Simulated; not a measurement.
# BeSe (model cell, started as wurtzite): the cell at rest

Aim: bring BeSe (model cell, started as wurtzite) to small forces and stress, as phonons need.

Program: an electronic-structure code. Level of theory: DFT PBEsol, scalar-relativistic, plane waves, PAW. Results are calculated unless marked as measured.

The structure was built from a prototype and need not be the compound's stable phase.

### Step 1. Starting point

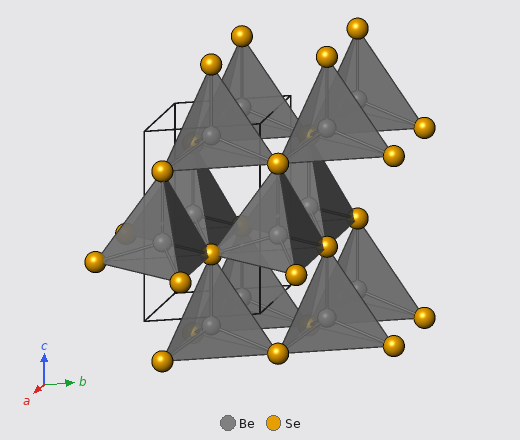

The starting structure, seen slightly off an axis (beryllium grey, selenium orange). 2×2×1 cells are drawn. Some periodic images of atoms are drawn too.

### Step 2. Probe on a coarse mesh

A quick single point on a coarse mesh tells whether the cell has a gap and how far it is from rest, which sets the k mesh and smearing that follow.

input.yaml

```yaml
crystal:
  lattice:
    - [3.73008, 0.0, 0.0]
    - [-1.86504, 3.23035, 0.0]
    - [0.0, 0.0, 6.09123]
  atoms:
    - { symbol: Be, position: [0.333333, 0.666667, 0.0] }
    - { symbol: Be, position: [0.666667, 0.333333, 0.5] }
    - { symbol: Se, position: [0.333333, 0.666667, 0.375] }
    - { symbol: Se, position: [0.666667, 0.333333, 0.875] }
kpoints:
  mp_grid: { grid: [6, 6, 4] }
hamiltonian:
  xc: pbesol
scf:
  occupations: { method: gaussian, width: 0.1 }
output:
  forces: true
  stress: true
  eigenvalues: true
```

Run with:

```console
$ dft run input.yaml --threads 4 --pin off --max-ram 7168MiB --backend cpu --events-out ev --progress --plain --runs-dir out
```

Numbers of over 12 decimals in the logs are rounded to 6 here.

Log:

```text
[...]
--- Band table (eV; the first three rows and the last of 21) ---
  k-point 0: bands = [... 14 lower, 4.9119, 5.9244, 6.0073, 6.0073, 9.6627, 9.7184, 10.7697, 10.7697]
  k-point 1: bands = [... 14 lower, 5.0462, 5.0462, 5.8134, 5.8134, 9.7796, 10.3098, 10.9783, 10.9783]
  k-point 2: bands = [... 14 lower, 5.4012, 5.4012, 5.4012, 5.4012, 10.0927, 10.0927, 11.5412, 11.5412]
  k-point 20: bands = [... 14 lower, 2.3451, 2.3451, 4.5556, 4.5556, 10.4612, 10.4612, 12.1188, 12.1188]
[key lines of the parts left out:]
SCF converged after 6 iterations
Free energy (F): -11032.186853 eV
Fermi energy:    7.665148 eV
P = ⅓ Tr σ = -5.6011 GPa (-56.011 kbar)
```

It took 0.79 s on 4 threads of Arm Neoverse V2, shared host; peak memory 0.36 GiB; 2.6 s of CPU time.

This step gave:

```yaml
pressure: -5.601 GPa
gap_on_the_k_mesh: 3.317 eV
volume_per_atom: 18.35 Å³
direct_gap_on_mesh: 3.655 eV
```

The coarse mesh shows a gap of 3.32 eV and a pressure of -5.6 GPa.

### Step 3. Bringing the structure to rest

Harmonic phonons are second derivatives at a point where the forces vanish, and they are wanted at zero stress, so atoms and cell are relaxed first.

input.yaml, the sections that differ from step 2:

```yaml
scf:
  occupations: { method: gaussian, width: 0.02 }
output:
  forces: true
  stress: true
  eigenvalues: true
  write_density: true
  write_potential: true
  elf: true
  volumetric_format: npy
relax:
  adjacent_minimum: "off"
  f_tol: 0.005
  max_steps: 80
  cell: { stress_tol: 0.05 }
# crystal, kpoints, hamiltonian: as in step 2
```

Log:

```text
[...]
Crystal: 4 atoms, lattice volume = 73.396 Å³
Basis set: ecut = 420 eV, 1449 PW (Γ), exchange–correlation on 50×50×90 points (8 copies of the dense FFT grid, shifted against one another)
Bands: 22, of which v1, the nominal top of the filled ones, is band 18 counted from 1 (17 counted from 0)
Symmetry: 12 space group operations
[...]
k-points: 21 of 144 (time reversal used)
[...]
SCF iter   1: F=—  HF=-11032.188002 eV  |F-HF|=—  |Δ(HF+E_count)|=         —  Δρ=1.76e-3  dr2=3.14e-3  ethr=1.77e-3  ⟨swp⟩=6.9  Hψ=2176  notcnv=0
[...]
SCF iter   6: F=-11032.186853 eV  HF=-11032.186853 eV  |F-HF|=5.34e-8  |Δ(HF+E_count)|=   1.12e-7  Δρ=5.06e-6  dr2=2.26e-8  ethr=2.78e-10  ⟨swp⟩=5.3  Hψ=2892  notcnv=0
SCF 1 converged in 6 iterations: F = -11032.186853 eV  dr2 = 2.26e-8
[...]
relax step   1: F+E_penalty+E_count = -11032.18685302 eV  Δ(F+E_penalty+E_count) = +0.000e0 eV  max|allowed force component| = 2.499e-3 eV/Å  Δτ_max = 0.0000 Å  P = -5.601 GPa  Ω = 73.396 Å³  (6 SCF iters, dr2 threshold 1.00e-7 eV, accepted)
Crystal: 4 atoms, lattice volume = 67.960 Å³
Basis set: ecut = 420 eV, 1305 PW (Γ), exchange–correlation on 50×50×90 points (8 copies of the dense FFT grid, shifted against one another)
[...]
iter 1 solved again at ethr=7.71e-5 eV; its pass at ethr=3.10e-3 eV (dr2=2.78e-2 eV) is discarded
[...]
SCF iter   6: F=-11032.297490 eV  HF=-11032.297490 eV  |F-HF|=2.63e-7  |Δ(HF+E_count)|=   2.79e-6  Δρ=1.38e-5  dr2=1.44e-7  ethr=1.11e-9  ⟨swp⟩=9.1  Hψ=4003  notcnv=0
SCF 2 converged in 6 iterations: F = -11032.297490 eV  dr2 = 1.44e-7
relax step   2: F+E_penalty+E_count = -11032.29748979 eV  Δ(F+E_penalty+E_count) = -1.106e-1 eV  max|allowed force component| = 3.611e-2 eV/Å  Δτ_max = 0.0066 Å  P = -0.504 GPa  Ω = 67.960 Å³  energy of the carried Pulay correction = +4.606e-4 eV  (6 SCF iters, dr2 threshold 4.00e-7 eV, accepted)
Crystal: 4 atoms, lattice volume = 67.449 Å³
Basis set: ecut = 420 eV, 1303 PW (Γ), exchange–correlation on 50×50×90 points (8 copies of the dense FFT grid, shifted against one another)
[...]
SCF iter   4: F=-11032.298368 eV  HF=-11032.298368 eV  |F-HF|=1.23e-7  |Δ(HF+E_count)|=   1.11e-6  Δρ=1.56e-5  dr2=2.02e-7  ethr=1.11e-9  ⟨swp⟩=9.1  Hψ=3859  notcnv=0
SCF 3 converged in 4 iterations: F = -11032.298368 eV  dr2 = 2.02e-7
[...]
relax step   3: F+E_penalty+E_count = -11032.29836770 eV  Δ(F+E_penalty+E_count) = -8.779e-4 eV  max|allowed force component| = 6.252e-3 eV/Å  Δτ_max = 0.0045 Å  P = +0.104 GPa  Ω = 67.449 Å³  energy of the carried Pulay correction = +5.053e-4 eV  (4 SCF iters, dr2 threshold 4.00e-7 eV, accepted)
[...]
relax step   4: F+E_penalty+E_count = -11032.29851206 eV  Δ(F+E_penalty+E_count) = -1.444e-4 eV  max|allowed force component| = 2.107e-3 eV/Å  Δτ_max = 0.0014 Å  P = +0.012 GPa  Ω = 67.521 Å³  energy of the carried Pulay correction = +4.991e-4 eV  (3 SCF iters, dr2 threshold 2.57e-7 eV, accepted)
Basis set: ecut = 420 eV, 1303 PW (Γ), exchange–correlation on 50×50×80 points (8 copies of the dense FFT grid, shifted against one another)
[...]
SCF iter   5: F=-11032.298072 eV  HF=-11032.298072 eV  |F-HF|=1.27e-11  |Δ(HF+E_count)|=  1.58e-10  Δρ=1.98e-7  dr2=2.64e-11  ethr=1.00e-12  ⟨swp⟩=3.9  Hψ=2287  notcnv=0
SCF 5 converged in 5 iterations: F = -11032.298072 eV  dr2 = 2.64e-11
relax step   5: F+E_penalty+E_count = -11032.29807205 eV  Δ(F+E_penalty+E_count) = +4.400e-4 eV  max|allowed force component| = 2.082e-3 eV/Å  Δτ_max = 0.0000 Å  P = +0.009 GPa  Ω = 67.521 Å³  stress off target by 1.03e-2 GPa  SCF on the basis re-selected at this cell (its energy is not comparable with the rows above)  (5 SCF iters)
basis re-selected at this cell: Δ(F+E_penalty+E_count) = +4.400e-4 eV, ΔP = -0.003 GPa vs the last step (what re-selecting the basis moved, of the pressure what is left beyond the Pulay correction that the steps carried, after the strain that the cell walked since its last selection, with what the two solves' SCF thresholds leave and, on support functions, any second-order correction that the steps lacked; it is no measure of the basis error at this ecutwfc). The dense FFT grid was sized anew with the basis: this SCF ran on 25×25×40 points, the steps before it on 25×25×45, so part of this shift can come from that change (see relax.cell in the input reference). [rest of the remark cut]
SCF converged after 5 iterations
Free energy (F): -11032.298072 eV
[...]
Internal energy: -11032.298072 eV  (E = F + TS)
E sigma→0 (E₀):  -11032.298072 eV
Fermi energy:    8.638148 eV
[...]
--- Forces (eV/Å), atoms counted from 1 ---
  atom   1  Be    -0.00000000     0.00000000    -0.00208300
  atom   2  Be     0.00000000    -0.00000000    -0.00208300
  atom   3  Se     0.00000000    -0.00000000     0.00208137
  atom   4  Se    -0.00000000     0.00000000     0.00208137
  max |Σ_I F_I| component: 3.25e-6 eV/Å
--- Stress (GPa, compression-positive) ---
        0.010348       0.000000      -0.000000
        0.000000       0.010348      -0.000000
       -0.000000      -0.000000       0.006723
  P = ⅓ Tr σ = 0.0091 GPa (0.091 kbar)
--- Band table (eV; the first three rows and the last of 21) ---
  k-point 0: bands = [... 14 lower, 5.8889, 6.9221, 7.0932, 7.0932, 11.0618, 11.3026, 11.8372, 11.8372]
  k-point 1: bands = [... 14 lower, 6.0350, 6.0350, 6.8772, 6.8772, 11.1668, 11.7658, 12.0619, 12.0619]
  k-point 2: bands = [... 14 lower, 6.4226, 6.4226, 6.4226, 6.4226, 11.4565, 11.4565, 12.6652, 12.6652]
  k-point 20: bands = [... 14 lower, 2.9478, 2.9478, 5.3998, 5.3998, 11.5927, 11.5927, 13.1150, 13.1150]
--- Relaxed structure (4 steps of the walk, 4 accepted, 1 SCFs on fresh bases) ---
  F+E_penalty+E_count = -11032.29807205 eV   max|allowed force component| = 2.082e-3 eV/Å   (the final SCF, on the basis selected at the relaxed cell)
  cell:  # Å, volume = 67.5215 Å³
    - [3.616224, 0, -3.05141496973761e-17]
    - [-1.808112, 3.131742, 1.2165516168426768e-17]
    - [-4.9829637043611954e-17, -5.829526942079828e-18, 5.962116]
  atoms:
    - { symbol: Be, position: [0.333333, 0.666667, 0.000588] }
    - { symbol: Be, position: [0.666667, 0.333333, 0.500588] }
    - { symbol: Se, position: [0.333333, 0.666667, 0.374412] }
    - { symbol: Se, position: [0.666667, 0.333333, 0.874412] }
```

Run time: 4.3 s. Hardware: 4 threads; peak memory 0.41 GiB; 15 s of CPU time.

Relaxation path:

| step | energy less that of the first step (eV) | largest force component (eV/Å) | pressure (GPa) | volume (Å³) |
| --- | --- | --- | --- | --- |
| 1 | 0.0000 | 0.0025 | -5.60 | 73.40 |
| 2 | -0.1106 | 0.0361 | -0.50 | 67.96 |
| 3 | -0.1115 | 0.0063 | 0.10 | 67.45 |
| 4 | -0.1117 | 0.0021 | 0.01 | 67.52 |
| 5* | -0.1112 | 0.0021 | 0.01 | 67.52 |

Relaxation steps marked * repeat the geometry before them on a plane-wave basis chosen anew for their cell, so energy and pressure can jump there.

The run keeps the 12 symmetry operations that it works with, so distortions that break them were not tested.

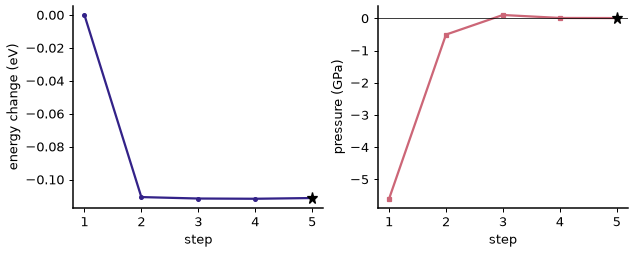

Energy and pressure along the relaxation. Stars mark steps on a basis chosen anew.

| conventional cell, symmetrised | before | after | change |
| --- | --- | --- | --- |
| a (Å) | 3.730 | 3.616 | -3.1 % |
| b (Å) | 3.730 | 3.616 | -3.1 % |
| c (Å) | 6.091 | 5.962 | -2.1 % |
| volume (Å³/atom) | 18.35 | 16.88 | -8.0 % |

Final coordinates:

```xyz
4
Lattice="3.6162 0.0000 0.0000 -1.8081 3.1317 0.0000 0.0000 0.0000 5.9621" Properties=species:S:1:pos:R:3 pbc="T T T"
Be    0.0000    2.0878    0.0035
Be    1.8081    1.0439    2.9846
Se    0.0000    2.0878    2.2323
Se    1.8081    1.0439    5.2133
```

This step gave:

```yaml
pressure: 0.009140 GPa
gap_on_the_k_mesh: 3.090 eV
volume_per_atom: 16.88 Å³
direct_gap_on_mesh: 3.969 eV
```

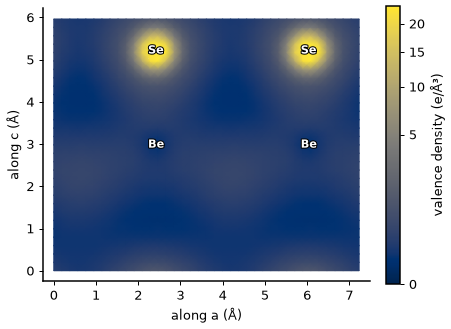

Valence density in the ac plane at fractional y = 0.333, with atoms of Be and Se within 0.2 Å of it. It is the smooth field of the valence electrons, not physical close to the nuclei. The colour scale is stretched toward low values.

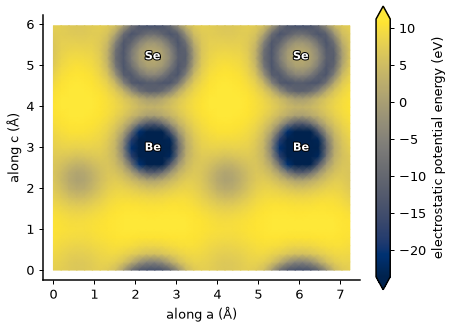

Electrostatic potential energy in the ac plane at fractional y = 0.333, with atoms of Be and Se within 0.2 Å of it. With pseudopotentials it is smooth inside the atoms' cores, unlike the true potential.

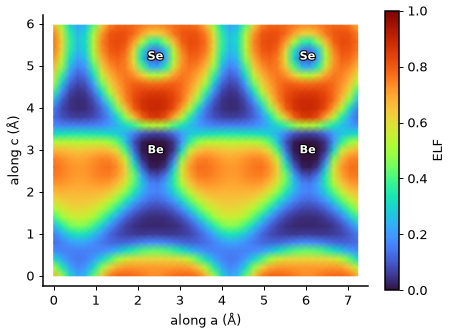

ELF in the ac plane at fractional y = 0.333, with atoms of Be and Se within 0.2 Å of it. It is the smooth field of the valence electrons, not physical close to the nuclei.

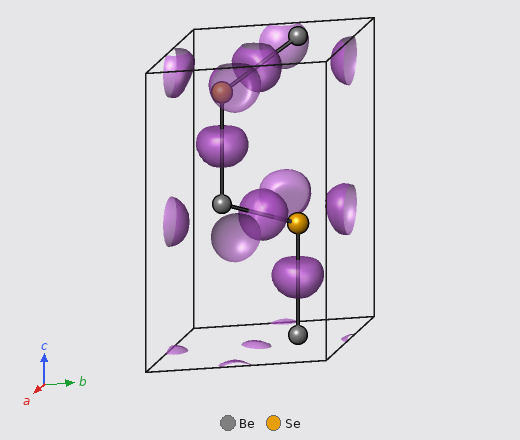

Surface of ELF = 0.82.

In this step the volume went from 18.35 to 16.88 Å³/atom.

### Step 4. Relaxation

The relaxation is repeated from its end on the same settings, as a check that it has come to rest.

input.yaml, the sections that differ from step 3:

```yaml
crystal:
  lattice:
    - [3.6162243439, 0.0, 0.0]
    - [-1.808112172, 3.1317421476, 0.0]
    - [0.0, 0.0, 5.9621157571]
  atoms:
    - { symbol: Be, position: [0.3333333333, 0.6666666667, 0.0005879997] }
    - { symbol: Be, position: [0.6666666667, 0.3333333333, 0.5005879997] }
    - { symbol: Se, position: [0.3333333333, 0.6666666667, 0.3744120003] }
    - { symbol: Se, position: [0.6666666667, 0.3333333333, 0.8744120003] }
output:
  forces: true
  stress: true
  eigenvalues: true
# kpoints, hamiltonian, scf, relax: as in step 3
```

Log:

```text
[...]
Crystal: 4 atoms, lattice volume = 67.521 Å³
Basis set: ecut = 420 eV, 1303 PW (Γ), exchange–correlation on 50×50×80 points (8 copies of the dense FFT grid, shifted against one another)
Bands: 22, of which v1, the nominal top of the filled ones, is band 18 counted from 1 (17 counted from 0)
Symmetry: 12 space group operations
[...]
k-points: 21 of 144 (time reversal used)
[...]
--- Relaxed structure (1 steps of the walk, 1 accepted, 1 SCFs on fresh bases) ---
[...]
cell:  # Å, volume = 67.5215 Å³
    - [3.616224, 2.886746629650728e-11, 0.0]
    - [-1.808112, 3.131742, 0.0]
    - [0.0, 0.0, 5.9621157571]
  atoms:
    - { symbol: Be, position: [0.333333, 0.666667, 0.000588] }
    - { symbol: Be, position: [0.666667, 0.333333, 0.500588] }
    - { symbol: Se, position: [0.333333, 0.666667, 0.374412] }
    - { symbol: Se, position: [0.666667, 0.333333, 0.874412] }
[key lines of the parts left out:]
SCF converged after 5 iterations
Free energy (F): -11032.298072 eV
Fermi energy:    8.638146 eV
P = ⅓ Tr σ = 0.0091 GPa (0.091 kbar)
```

Wall time 1.6 s (4 threads); peak memory 0.38 GiB; 5.4 s of CPU time.

Little changed from the start: no atom moved by 0.005 Å and no cell edge by 0.1 %.

This step gave:

```yaml
pressure: 0.009141 GPa
```

In this step the volume went from 16.88 to 16.88 Å³/atom.

### Step 5. Tight relaxation

Phonons need a cell at rest on their own settings, so the relaxation is repeated with tight tolerances on forces and stress on the k mesh and occupations of the first response run.

Edit input.yaml of step 4 so:

```diff
@@ -15,3 +15,3 @@
 scf:
-  occupations: { method: gaussian, width: 0.02 }
+  occupations: { method: fixed }
 output:
@@ -22,4 +22,4 @@
   adjacent_minimum: "off"
-  f_tol: 0.005
-  max_steps: 80
-  cell: { stress_tol: 0.05 }
+  f_tol: 0.001
+  max_steps: 60
+  cell: { stress_tol: 0.01 }
```

Log:

```text
[...]
Crystal: 4 atoms, lattice volume = 67.521 Å³
Basis set: ecut = 420 eV, 1303 PW (Γ), exchange–correlation on 50×50×80 points (8 copies of the dense FFT grid, shifted against one another)
Bands: 22, of which v1, the nominal top of the filled ones, is band 18 counted from 1 (17 counted from 0)
Symmetry: 12 space group operations
[...]
k-points: 21 of 144 (time reversal used)
[...]
--- Relaxed structure (3 steps of the walk, 3 accepted, 1 SCFs on fresh bases) ---
[...]
cell:  # Å, volume = 67.5307 Å³
    - [3.616499, 2.8869655400933742e-11, 0]
    - [-1.808249, 3.131980, 0]
    - [0, 0, 5.962028]
  atoms:
    - { symbol: Be, position: [0.333333, 0.666667, 0.00056019] }
    - { symbol: Be, position: [0.666667, 0.333333, 0.500560] }
    - { symbol: Se, position: [0.333333, 0.666667, 0.374440] }
    - { symbol: Se, position: [0.666667, 0.333333, 0.874440] }
[key lines of the parts left out:]
SCF converged after 5 iterations
Free energy (F): -11032.298074 eV
Fermi energy:    7.090692 eV
P = ⅓ Tr σ = -0.0012 GPa (-0.012 kbar)
```

Elapsed: 2.8 s, on 4 threads; peak memory 0.38 GiB; 9.6 s of CPU time.

Little changed from the start: no atom moved by 0.005 Å and no cell edge by 0.1 %.

A gap read on the k-mesh alone can miss the band edges.

This step gave:

- pressure: -0.001246 GPa
- gap on the k-mesh: 3.092 eV
- direct gap on mesh: 3.968 eV

The largest force component left is 0.065 meV/Å and the pressure is -0.001 GPa, within the tolerances set. The cell now holds 16.88 Å³/atom.

### Step 6. Results

| Property | Result |
| --- | --- |
| space group after relaxation (within 0.01 Å) | P6_3mc |
| lattice constant a | 3.616 Å |
| lattice constant b | 3.616 Å |
| lattice constant c | 5.962 Å |
| volume per atom | 16.9 Å³ |
| gap on the k-mesh | 3.09 eV |

What this shows: The largest force component left is 0.065 meV/Å and the pressure is -0.001 GPa, within the tolerances set. The cell now holds 16.88 Å³/atom. The relaxation keeps the symmetry of its start, so it says nothing on stability against lower symmetry. The starting cell was built on a prototype and not taken from a measurement, so the phase need not exist.

[Logs are printed without paths, hosts, clocks, repeated set-up lines and the standing remarks that a program may print on its own settings, such as how far it seeks lower states.]

[Hosts, paths, dates, database ids (printed as entryN), source tags and the programs' standing remarks are cut or masked in the printed files.]
